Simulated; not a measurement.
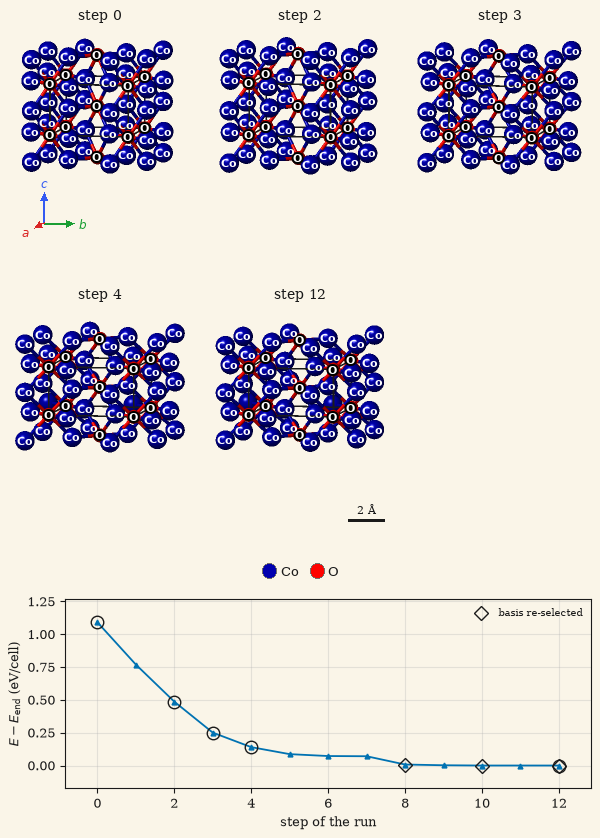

Frames of a relaxation of a crystal of Co2O (built on the rutile_136 type) (coarse preliminary run), marked on the history of the run. The picture is a ball-and-stick view of the cell of the calculation, seen slightly off an axis.

Case: anti-rutile type (P4_2/mnm, No. 136).

Computed with an electronic-structure code, DFT PBE, scalar-relativistic, plane waves, PAW.

The input:
```yaml
crystal:
  lattice:
    - [4.5000226382, 0.0, 0.0]
    - [0.0, 4.5000226382, 0.0]
    - [0.0, 0.0, 2.8984690872]
  atoms:
    - { symbol: Co, position: [0.306, 0.306, 0.0], spin: 1.99 }
    - { symbol: Co, position: [0.194, 0.806, 0.5], spin: 1.99 }
    - { symbol: Co, position: [0.694, 0.694, 0.0], spin: 1.99 }
    - { symbol: Co, position: [0.806, 0.194, 0.5], spin: 1.99 }
    - { symbol: O, position: [0.0, 0.0, 0.0], spin: 0.27 }
    - { symbol: O, position: [0.5, 0.5, 0.5], spin: 0.27 }
basis:
  ecutwfc: 420
kpoints:
  mp_grid: { grid: [4, 4, 6] }
hamiltonian:
  xc: pbe
scf:
  occupations: { method: gaussian, width: 0.1 }
  lower_state_search: "off"
output:
  forces: true
  stress: true
  eigenvalues: true
  populations: true
magnetization:
  spin_polarized: true
relax:
  adjacent_minimum: "off"
  f_tol: 0.04
  max_steps: 70
  cell: { stress_tol: 0.4 }
```

Launched with:
```bash
dft run input.yaml --threads 1 --pin off --max-ram 2560MiB --backend cpu --events-out ev --progress --plain --runs-dir out
```

Question: Describe the path.

Answer: The energy falls by 1.092 eV per cell of the calculation in 9 accepted moves (12 points after the start). The largest force component goes from 1.1 to 0.00045 eV/Å. The pressure goes from 21.66 to 0.03 GPa. At 3 points the geometry stayed and the basis and grid were re-selected for the new cell (energy shift of 63.1 meV per cell of the calculation at most each time). The largest moves relative to the cell, 0.22 Å, are those of Co1, Co2, Co3 and Co4. Co1 goes along [−1 −1 0]. O stays in place. The volume changes by +8.0 %, with a = b 4.500 → 4.872 Å (+8.3 %), c 2.898 → 2.672 Å (−7.8 %). Near-neighbour distances that change, for instance: Co1–Co3 2.469 → 3.117 Å, Co1–O6 1.904 → 2.053 Å, Co1–O5 1.947 → 1.886 Å. Among the angles between lasting bonds that change: Co1–O6–Co1 99.1° → 81.2°, Co1–O6–Co3 80.9° → 98.8°, O5–Co2–O5 99.1° → 81.2°. The space group stays P4_2/mnm (No. 136). Cost: 76 s on 1 thread of Intel(R) Xeon(R) 6975P-C (Granite Rapids), with other jobs on the host, peak memory 0.46 GiB. Energy changes below include the shifts from bases selected anew. From step 0 to 2: Co atoms move most (0.07 Å), volume +9.1 %, energy −0.605 eV per cell of the calculation. From step 2 to 3: Co atoms move most (0.09 Å), volume +2.5 %, energy −0.236 eV per cell of the calculation. From step 3 to 4: Co atoms move most (0.08 Å), volume −0.9 %, energy −0.111 eV per cell of the calculation. From step 4 to 12: Co atoms move most (0.02 Å), volume −2.6 %, energy −0.140 eV per cell of the calculation.

```
step  E − E(0), meV/atom  largest force component, eV/Å  pressure, GPa  volume, Å³/atom                      note
   0                0.00                         1.1222          21.66            9.782                          
   1              -53.72                         0.8359          11.32           10.178                          
   2             -100.85                         0.5249           0.45           10.674                          
   3             -140.19                         0.2046          -5.68           10.943                          
   4             -158.64                         0.2152          -5.82           10.849                          
   5             -167.53                         0.1087          -1.93           10.621                          
   6             -169.94                         0.0451          -0.49           10.505                          
   7             -170.20                         0.0061           0.10           10.474                          
   8             -180.72                         0.0034           1.85           10.474  same geometry, new basis
   9             -181.65                         0.0003           0.30           10.554                          
  10             -182.00                         0.0005           0.30           10.554  same geometry, new basis
  11             -181.98                         0.0005           0.03           10.569                          
  12             -182.00                         0.0004           0.03           10.569  same geometry, new basis
```
